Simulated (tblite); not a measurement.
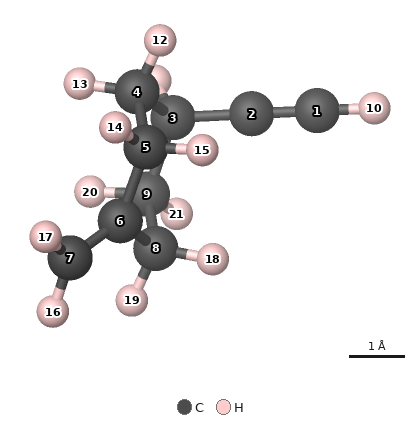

Figure 1. The input geometry (ball-and-stick view, seen at a tilt; atoms are numbered from 1 in the order of the input).

**C$_{9}$H$_{12}$: geometry relaxation**

C$_{9}$H$_{12}$, SMILES C#CC1CCC(=C)CC1, computed with GFN2-xTB geometry optimisation, gas phase (tblite 0.8.0).

## The program's output
```
step      E/eV     max force
  0    -688.64476    1.855
  1    -688.59393    4.990
  2    -688.68780    0.447
  3    -688.69448    0.471
  4    -688.70314    0.304
  5    -688.71188    0.182
  6    -688.71487    0.128
  7    -688.71755    0.097
  8    -688.71884    0.099
  9    -688.72045    0.080
 10    -688.72170    0.081
 11    -688.72308    0.084
 12    -688.72467    0.083
 13    -688.72660    0.106
 14    -688.72838    0.095
 15    -688.72971    0.073
 16    -688.73072    0.077
 17    -688.73167    0.073
 18    -688.73252    0.077
 19    -688.73329    0.082
 20    -688.73418    0.075
 21    -688.73548    0.097
 22    -688.73721    0.110
 23    -688.73887    0.096
 24    -688.73995    0.068
 25    -688.74061    0.058
 26    -688.74119    0.054
 27    -688.74175    0.059
 28    -688.74219    0.050
 29    -688.74254    0.047
 30    -688.74289    0.058
 31    -688.74327    0.059
 32    -688.74361    0.049
 33    -688.74389    0.035
 34    -688.74389    0.035
 35    -688.74402    0.031
 36    -688.74426    0.037
 37    -688.74428    0.093
 38    -688.74437    0.029
 39    -688.74448    0.041
 40    -688.74453    0.041
 41    -688.74458    0.018
 42    -688.74463    0.019
 43    -688.74468    0.033
 44    -688.74473    0.028
 45    -688.74478    0.014
 46    -688.74482    0.014
 47    -688.74486    0.021
 48    -688.74490    0.022
 49    -688.74495    0.014
 50    -688.74498    0.011
 51    -688.74500    0.012
 52    -688.74503    0.015
 53    -688.74505    0.012
 54    -688.74509    0.012
 55    -688.74512    0.014
 56    -688.74516    0.021
 57    -688.74520    0.021
 58    -688.74525    0.016
 59    -688.74528    0.013
 60    -688.74532    0.014
 61    -688.74535    0.016
 62    -688.74538    0.016
 63    -688.74541    0.013
 64    -688.74545    0.014
 65    -688.74550    0.020
 66    -688.74557    0.024
 67    -688.74564    0.019
 68    -688.74569    0.014
 69    -688.74572    0.013
 70    -688.74574    0.011
 71    -688.74576    0.010
 72    -688.74578    0.010
 73    -688.74579    0.008
 74    -688.74580    0.009
 75    -688.74581    0.007
 76    -688.74582    0.007
 77    -688.74583    0.007
 78    -688.74584    0.008
 79    -688.74585    0.006
 80    -688.74586    0.005
 81    -688.74586    0.005
 82    -688.74587    0.003
```

## Trajectory as extended XYZ (Å, eV, eV/Å), 11 of the 12 frames kept, from step=0 to step=82
```
21
Properties=species:S:1:pos:R:3:forces:R:3 step=0 energy=-688.64476
C     3.1384   -0.5726    0.8391   -1.4320   0.0990  -1.1480
C     2.2134   -0.5202    0.0495    1.3500  -0.0710   1.2700
C     1.1075   -0.4741   -0.9016   -0.0200   0.2670   0.1040
C     0.5635    0.9710   -1.0627   -0.0570  -0.4080   0.5370
C    -0.2428    1.4303    0.1677   -0.0330   0.0410  -0.2740
C    -1.3211    0.4324    0.5016   -0.6250   0.2610   0.1080
C    -2.6100    0.7733    0.6027    0.4880  -0.3800   0.0430
C    -0.8201   -0.9732    0.7081   -0.3450  -0.0970  -0.1190
C    -0.0158   -1.4512   -0.5091   -0.1980   0.2740   0.0330
H     3.9340   -0.6106    1.5376   -0.2990   0.0150  -0.2900
H     1.4910   -0.7880   -1.8810    0.1160  -0.0210   0.0280
H     1.3854    1.6611   -1.2323    0.1710   0.0390  -0.0090
H    -0.0862    1.0072   -1.9320   -0.1390  -0.0820  -0.1530
H    -0.6657    2.4179   -0.0562   -0.0970  -0.1880   0.0570
H     0.4161    1.5670    1.0283    0.1100  -0.2140  -0.0040
H    -3.3743    0.0358    0.8618    0.3400   0.3790  -0.1570
H    -2.9443    1.7951    0.4565    0.0700  -0.2920   0.0290
H    -0.2065   -1.0216    1.6070    0.2310   0.1370   0.0180
H    -1.6621   -1.6659    0.8744    0.1630   0.2540  -0.1110
H    -0.6986   -1.5591   -1.3569    0.0030   0.1130  -0.0120
H     0.3893   -2.4375   -0.3030    0.2020  -0.1260   0.0500
21
Properties=species:S:1:pos:R:3:forces:R:3 step=7 energy=-688.71755
C     3.1073   -0.5668    0.8291   -0.0040   0.0100   0.0490
C     2.1912   -0.5161    0.0616   -0.0290   0.0190   0.0880
C     1.0995   -0.4676   -0.8910    0.0300   0.0070  -0.0110
C     0.5594    0.9586   -1.0499   -0.0200   0.0170  -0.0530
C    -0.2431    1.4235    0.1653    0.0060  -0.0130   0.0180
C    -1.3179    0.4349    0.5051   -0.0100  -0.0120  -0.0270
C    -2.5928    0.7668    0.6054   -0.0940   0.0230  -0.0100
C    -0.8218   -0.9658    0.7059    0.0120   0.0070   0.0070
C    -0.0216   -1.4405   -0.5076   -0.0180  -0.0130  -0.0360
H     3.9057   -0.6095    1.5072    0.0200   0.0030   0.0180
H     1.5098   -0.7852   -1.8585    0.0230  -0.0160  -0.0370
H     1.3896    1.6466   -1.2236    0.0120   0.0010  -0.0150
H    -0.0883    0.9834   -1.9275   -0.0540  -0.0010  -0.0600
H    -0.6840    2.3991   -0.0494    0.0250   0.0100   0.0540
H     0.4273    1.5286    1.0220    0.0510  -0.0220   0.0170
H    -3.3565    0.0487    0.8515    0.0100  -0.0530   0.0030
H    -2.9369    1.7763    0.4565    0.0300   0.0390  -0.0100
H    -0.1823   -0.9949    1.5920    0.0490   0.0080   0.0050
H    -1.6630   -1.6432    0.8657    0.0200   0.0040   0.0570
H    -0.6964   -1.5361   -1.3601   -0.0530  -0.0060  -0.0390
H     0.4058   -2.4240   -0.3000   -0.0060  -0.0140  -0.0210
21
Properties=species:S:1:pos:R:3:forces:R:3 step=14 energy=-688.72838
C     3.0865   -0.5567    0.8545    0.0000   0.0040   0.0050
C     2.1617   -0.5021    0.0969   -0.0090  -0.0150  -0.0930
C     1.0960   -0.4662   -0.8910   -0.0690   0.0190  -0.0050
C     0.5470    0.9564   -1.0663    0.0010   0.0200   0.0150
C    -0.2380    1.4149    0.1658    0.0480   0.0400  -0.0060
C    -1.3195    0.4350    0.5019    0.0620  -0.0380  -0.0240
C    -2.5948    0.7650    0.5968   -0.0080   0.0030   0.0190
C    -0.8145   -0.9602    0.7046    0.0420  -0.0820  -0.0010
C    -0.0335   -1.4383   -0.5229   -0.0040  -0.0230  -0.0010
H     3.9005   -0.6048    1.5146   -0.0420   0.0190   0.0470
H     1.5341   -0.7875   -1.8478   -0.0030   0.0030   0.0490
H     1.3789    1.6416   -1.2433   -0.0120   0.0310  -0.0330
H    -0.1069    0.9796   -1.9421   -0.0030  -0.0240   0.0280
H    -0.6652    2.4034   -0.0088    0.0180   0.0270  -0.0330
H     0.4510    1.4891    1.0112    0.0390  -0.0240   0.0320
H    -3.3502    0.0394    0.8434   -0.0480  -0.0090  -0.0050
H    -2.9283    1.7774    0.4522   -0.0490   0.0390  -0.0200
H    -0.1479   -0.9747    1.5709    0.0470   0.0110   0.0230
H    -1.6439   -1.6407    0.9045    0.0030  -0.0180  -0.0080
H    -0.7170   -1.5305   -1.3718    0.0240   0.0420   0.0180
H     0.3951   -2.4233   -0.3238   -0.0370  -0.0240  -0.0070
21
Properties=species:S:1:pos:R:3:forces:R:3 step=22 energy=-688.73721
C     3.0563   -0.5431    0.8739    0.0190   0.0050   0.0500
C     2.1484   -0.4978    0.0967   -0.0170  -0.0070  -0.0630
C     1.0923   -0.4668   -0.8978   -0.0610  -0.0030  -0.0390
C     0.5391    0.9558   -1.0755   -0.0190  -0.0490   0.0230
C    -0.2190    1.4098    0.1771    0.0370   0.0190  -0.0530
C    -1.3106    0.4345    0.5081    0.1010  -0.0410   0.0160
C    -2.5889    0.7616    0.5900    0.0340  -0.0120  -0.0060
C    -0.7947   -0.9596    0.7143    0.0380  -0.0820  -0.0470
C    -0.0409   -1.4381   -0.5321   -0.0120   0.0380  -0.0280
H     3.8478   -0.5816    1.5595    0.0140   0.0110   0.0560
H     1.5384   -0.7917   -1.8476   -0.0090   0.0030  -0.0170
H     1.3593    1.6502   -1.2845   -0.0600  -0.0620   0.0190
H    -0.1410    0.9622   -1.9326    0.0220   0.0070   0.0410
H    -0.6256    2.4091    0.0154   -0.0190   0.0090   0.0260
H     0.4869    1.4524    1.0129   -0.0220   0.0120  -0.0170
H    -3.3504    0.0378    0.8263    0.0060  -0.0310   0.0020
H    -2.9303    1.7706    0.4362    0.0050   0.0420  -0.0180
H    -0.0979   -0.9643    1.5586   -0.0320   0.0090   0.0000
H    -1.6110   -1.6495    0.9362   -0.0060   0.0270   0.0120
H    -0.7342   -1.4947   -1.3768    0.0080  -0.0020   0.0500
H     0.3670   -2.4399   -0.3588   -0.0260   0.1070  -0.0090
21
Properties=species:S:1:pos:R:3:forces:R:3 step=29 energy=-688.74254
C     3.0285   -0.5309    0.8954   -0.0220   0.0040   0.0050
C     2.1500   -0.5019    0.0830   -0.0430   0.0100   0.0090
C     1.0906   -0.4698   -0.9108   -0.0260  -0.0040  -0.0080
C     0.5298    0.9487   -1.0788    0.0180   0.0090  -0.0070
C    -0.2036    1.4070    0.1848    0.0160   0.0040  -0.0180
C    -1.2929    0.4312    0.5169    0.0210   0.0120   0.0400
C    -2.5723    0.7565    0.5835    0.0060  -0.0070  -0.0080
C    -0.7778   -0.9625    0.7201    0.0000  -0.0040  -0.0060
C    -0.0476   -1.4307   -0.5418    0.0020  -0.0190   0.0160
H     3.8003   -0.5583    1.6059   -0.0100   0.0030  -0.0050
H     1.5296   -0.7930   -1.8645   -0.0100   0.0080  -0.0060
H     1.3415    1.6418   -1.3071    0.0170   0.0240  -0.0120
H    -0.1693    0.9493   -1.9193    0.0150   0.0140   0.0080
H    -0.6089    2.4093    0.0350   -0.0100  -0.0140   0.0080
H     0.5110    1.4418    1.0128   -0.0020   0.0130  -0.0170
H    -3.3335    0.0298    0.8129   -0.0020  -0.0130   0.0030
H    -2.9145    1.7646    0.4193    0.0110   0.0090   0.0010
H    -0.0717   -0.9650    1.5563   -0.0100  -0.0180  -0.0150
H    -1.5938   -1.6486    0.9542    0.0030   0.0100  -0.0030
H    -0.7561   -1.4681   -1.3742    0.0200  -0.0160   0.0280
H     0.3518   -2.4344   -0.3842    0.0040  -0.0270  -0.0120
21
Properties=species:S:1:pos:R:3:forces:R:3 step=44 energy=-688.74473
C     3.0050   -0.5235    0.9037    0.0130   0.0020   0.0250
C     2.1348   -0.4980    0.0830   -0.0170  -0.0010  -0.0210
C     1.0828   -0.4693   -0.9173   -0.0120  -0.0020  -0.0070
C     0.5294    0.9523   -1.0840   -0.0030   0.0020   0.0040
C    -0.1957    1.4086    0.1851    0.0040   0.0010  -0.0050
C    -1.2808    0.4302    0.5256    0.0110  -0.0040  -0.0130
C    -2.5612    0.7539    0.5845    0.0080  -0.0010   0.0020
C    -0.7719   -0.9672    0.7228    0.0020  -0.0020  -0.0020
C    -0.0497   -1.4351   -0.5437   -0.0080  -0.0020   0.0030
H     3.7716   -0.5481    1.6190    0.0030   0.0030   0.0130
H     1.5241   -0.7927   -1.8693   -0.0010   0.0010  -0.0120
H     1.3450    1.6421   -1.3135   -0.0060  -0.0050   0.0000
H    -0.1728    0.9616   -1.9217    0.0100  -0.0020   0.0030
H    -0.6077    2.4084    0.0381   -0.0050  -0.0050   0.0070
H     0.5264    1.4489    1.0059   -0.0040   0.0000  -0.0040
H    -3.3229    0.0264    0.8111    0.0030   0.0010   0.0060
H    -2.9019    1.7625    0.4184    0.0020   0.0000   0.0060
H    -0.0622   -0.9810    1.5551   -0.0040   0.0040   0.0010
H    -1.5919   -1.6481    0.9574    0.0000   0.0060  -0.0030
H    -0.7637   -1.4763   -1.3701    0.0030  -0.0030   0.0010
H     0.3542   -2.4386   -0.3905    0.0010   0.0070  -0.0030
21
Properties=species:S:1:pos:R:3:forces:R:3 step=52 energy=-688.74503
C     2.9961   -0.5204    0.9088    0.0060   0.0000   0.0070
C     2.1326   -0.4986    0.0807   -0.0070  -0.0010  -0.0130
C     1.0814   -0.4700   -0.9210   -0.0070   0.0010  -0.0050
C     0.5304    0.9529   -1.0864   -0.0030   0.0040   0.0040
C    -0.1944    1.4086    0.1827    0.0000   0.0020   0.0010
C    -1.2774    0.4292    0.5244   -0.0010  -0.0010  -0.0040
C    -2.5570    0.7541    0.5886   -0.0020   0.0020   0.0070
C    -0.7708   -0.9686    0.7207    0.0000  -0.0020   0.0010
C    -0.0495   -1.4374   -0.5457   -0.0020   0.0000   0.0050
H     3.7604   -0.5435    1.6269   -0.0030   0.0030   0.0090
H     1.5209   -0.7921   -1.8743    0.0080  -0.0030  -0.0020
H     1.3482    1.6409   -1.3131   -0.0030  -0.0010  -0.0040
H    -0.1698    0.9658   -1.9255    0.0030  -0.0060   0.0050
H    -0.6109    2.4068    0.0380    0.0070   0.0020  -0.0070
H     0.5279    1.4511    1.0031    0.0010  -0.0030  -0.0010
H    -3.3180    0.0271    0.8183   -0.0050  -0.0020   0.0040
H    -2.8969    1.7632    0.4256   -0.0030   0.0050   0.0030
H    -0.0627   -0.9834    1.5542    0.0030   0.0000  -0.0030
H    -1.5933   -1.6465    0.9549    0.0030  -0.0050  -0.0030
H    -0.7647   -1.4836   -1.3709    0.0100   0.0060   0.0010
H     0.3586   -2.4388   -0.3906   -0.0040   0.0010  -0.0040
21
Properties=species:S:1:pos:R:3:forces:R:3 step=59 energy=-688.74528
C     2.9866   -0.5174    0.9148    0.0070   0.0020   0.0080
C     2.1327   -0.4992    0.0768   -0.0040   0.0000   0.0080
C     1.0827   -0.4716   -0.9256    0.0030   0.0070   0.0000
C     0.5318    0.9513   -1.0890   -0.0050   0.0050  -0.0070
C    -0.1931    1.4076    0.1796    0.0000  -0.0020   0.0000
C    -1.2765    0.4290    0.5235    0.0000  -0.0050   0.0040
C    -2.5552    0.7557    0.5978   -0.0020   0.0010  -0.0030
C    -0.7698   -0.9693    0.7178    0.0050  -0.0070  -0.0080
C    -0.0480   -1.4381   -0.5483    0.0040   0.0000  -0.0120
H     3.7430   -0.5358    1.6411    0.0060  -0.0010   0.0050
H     1.5216   -0.7929   -1.8797    0.0040  -0.0050   0.0060
H     1.3487    1.6397   -1.3169    0.0030  -0.0010   0.0000
H    -0.1683    0.9637   -1.9276   -0.0100  -0.0030  -0.0080
H    -0.6076    2.4063    0.0330   -0.0010  -0.0010   0.0000
H     0.5286    1.4498    1.0005    0.0040   0.0000  -0.0020
H    -3.3164    0.0298    0.8306    0.0010  -0.0030   0.0050
H    -2.8951    1.7652    0.4376   -0.0010   0.0070   0.0030
H    -0.0615   -0.9844    1.5512    0.0010   0.0000  -0.0030
H    -1.5911   -1.6489    0.9505   -0.0020   0.0040   0.0030
H    -0.7616   -1.4838   -1.3744   -0.0100   0.0020  -0.0030
H     0.3596   -2.4397   -0.3939   -0.0030  -0.0010   0.0020
21
Properties=species:S:1:pos:R:3:forces:R:3 step=67 energy=-688.74564
C     2.9762   -0.5106    0.9278   -0.0120  -0.0020  -0.0050
C     2.1278   -0.4963    0.0835    0.0040   0.0000   0.0030
C     1.0852   -0.4724   -0.9284    0.0090   0.0000   0.0110
C     0.5308    0.9489   -1.0968    0.0060  -0.0090   0.0000
C    -0.1914    1.4053    0.1734   -0.0020   0.0020  -0.0070
C    -1.2749    0.4283    0.5216    0.0060  -0.0030   0.0140
C    -2.5522    0.7579    0.6102    0.0070   0.0010   0.0070
C    -0.7684   -0.9707    0.7107    0.0050  -0.0100  -0.0040
C    -0.0480   -1.4383   -0.5561    0.0090   0.0000  -0.0110
H     3.7257   -0.5278    1.6622   -0.0100   0.0010  -0.0150
H     1.5318   -0.7967   -1.8783   -0.0030   0.0080   0.0170
H     1.3462    1.6387   -1.3265   -0.0030  -0.0020  -0.0060
H    -0.1714    0.9576   -1.9341    0.0050  -0.0030   0.0020
H    -0.6059    2.4039    0.0280    0.0000   0.0090   0.0010
H     0.5335    1.4464    0.9918   -0.0080   0.0040  -0.0050
H    -3.3120    0.0329    0.8513    0.0040   0.0030  -0.0040
H    -2.8909    1.7693    0.4585    0.0000  -0.0020  -0.0020
H    -0.0571   -0.9874    1.5415   -0.0070   0.0010   0.0080
H    -1.5892   -1.6503    0.9447   -0.0060  -0.0010   0.0040
H    -0.7616   -1.4806   -1.3824   -0.0030   0.0030  -0.0070
H     0.3569   -2.4412   -0.4031   -0.0010  -0.0010   0.0000
21
Properties=species:S:1:pos:R:3:forces:R:3 step=74 energy=-688.74580
C     2.9686   -0.5077    0.9350   -0.0010  -0.0010  -0.0020
C     2.1241   -0.4947    0.0871    0.0040   0.0000   0.0050
C     1.0860   -0.4726   -0.9284    0.0080  -0.0030   0.0030
C     0.5305    0.9476   -1.1005    0.0040  -0.0070  -0.0010
C    -0.1909    1.4052    0.1696    0.0020   0.0000  -0.0020
C    -1.2725    0.4274    0.5221   -0.0010   0.0030   0.0020
C    -2.5486    0.7589    0.6186   -0.0020  -0.0010  -0.0030
C    -0.7677   -0.9729    0.7075   -0.0020   0.0010   0.0000
C    -0.0480   -1.4390   -0.5605    0.0040   0.0040   0.0010
H     3.7168   -0.5233    1.6703   -0.0020   0.0000  -0.0020
H     1.5379   -0.7965   -1.8753   -0.0040   0.0010  -0.0020
H     1.3447    1.6377   -1.3333   -0.0020  -0.0010   0.0000
H    -0.1716    0.9525   -1.9378   -0.0030   0.0020   0.0030
H    -0.6058    2.4040    0.0250   -0.0040   0.0000  -0.0040
H     0.5350    1.4476    0.9868    0.0010   0.0050   0.0010
H    -3.3084    0.0348    0.8612    0.0000  -0.0020   0.0020
H    -2.8874    1.7706    0.4689    0.0030   0.0010   0.0010
H    -0.0570   -0.9909    1.5389   -0.0010  -0.0060   0.0000
H    -1.5896   -1.6511    0.9419   -0.0030  -0.0010  -0.0030
H    -0.7607   -1.4778   -1.3881    0.0000   0.0000   0.0040
H     0.3556   -2.4428   -0.4094   -0.0020   0.0020  -0.0030
21
Properties=species:S:1:pos:R:3:forces:R:3 step=82 energy=-688.74587
C     2.9670   -0.5072    0.9381    0.0010   0.0010  -0.0030
C     2.1240   -0.4943    0.0887    0.0020  -0.0010   0.0010
C     1.0872   -0.4728   -0.9281    0.0020  -0.0020   0.0010
C     0.5307    0.9466   -1.1013    0.0010  -0.0020  -0.0020
C    -0.1906    1.4055    0.1682    0.0020   0.0010  -0.0010
C    -1.2711    0.4273    0.5232    0.0000   0.0020  -0.0020
C    -2.5470    0.7592    0.6214    0.0000   0.0000   0.0030
C    -0.7677   -0.9739    0.7065   -0.0010   0.0010   0.0000
C    -0.0475   -1.4386   -0.5617    0.0000   0.0000   0.0000
H     3.7147   -0.5214    1.6739   -0.0010  -0.0010  -0.0010
H     1.5395   -0.7965   -1.8750    0.0000  -0.0010   0.0010
H     1.3438    1.6371   -1.3363    0.0000   0.0020   0.0020
H    -0.1726    0.9498   -1.9375   -0.0010   0.0000  -0.0030
H    -0.6076    2.4030    0.0206   -0.0030   0.0010   0.0000
H     0.5356    1.4521    0.9849    0.0000   0.0010   0.0030
H    -3.3064    0.0352    0.8659   -0.0010   0.0000   0.0000
H    -2.8853    1.7713    0.4733    0.0000  -0.0010   0.0000
H    -0.0584   -0.9958    1.5390   -0.0010   0.0000   0.0010
H    -1.5914   -1.6513    0.9376   -0.0010  -0.0010   0.0000
H    -0.7605   -1.4751   -1.3890    0.0000   0.0000  -0.0020
H     0.3546   -2.4432   -0.4127    0.0000   0.0000   0.0010
```

This output came from the following input.

## The input
```
{"job": {"xc": "GFN2-xTB", "basis": "xTB", "kind": "relax"}, "charge": 0, "multiplicity": 1}
C      3.138400    -0.572600     0.839100
C      2.213400    -0.520200     0.049500
C      1.107500    -0.474100    -0.901600
C      0.563500     0.971000    -1.062700
C     -0.242800     1.430300     0.167700
C     -1.321100     0.432400     0.501600
C     -2.610000     0.773300     0.602700
C     -0.820100    -0.973200     0.708100
C     -0.015800    -1.451200    -0.509100
H      3.934000    -0.610600     1.537600
H      1.491000    -0.788000    -1.881000
H      1.385400     1.661100    -1.232300
H     -0.086200     1.007200    -1.932000
H     -0.665700     2.417900    -0.056200
H      0.416100     1.567000     1.028300
H     -3.374300     0.035800     0.861800
H     -2.944300     1.795100     0.456500
H     -0.206500    -1.021600     1.607000
H     -1.662100    -1.665900     0.874400
H     -0.698600    -1.559100    -1.356900
H      0.389300    -2.437500    -0.303000
```

The first line tells a small driver script what to run in tblite; the rest is the geometry in Å.

Launch command:
```bash
OMP_NUM_THREADS=1 python <driver script> task.json out
```

## Key numbers

| quantity | value |
| --- | --- |
| outcome | converged |
| total energy | −688.7459 eV |
| hardware | 1 CPU thread, shared host |
| wall time | 0.65 s |
| peak memory | 0.2 GiB |

Hardware used: one thread of Arm Neoverse V1. The machine was shared with other jobs.
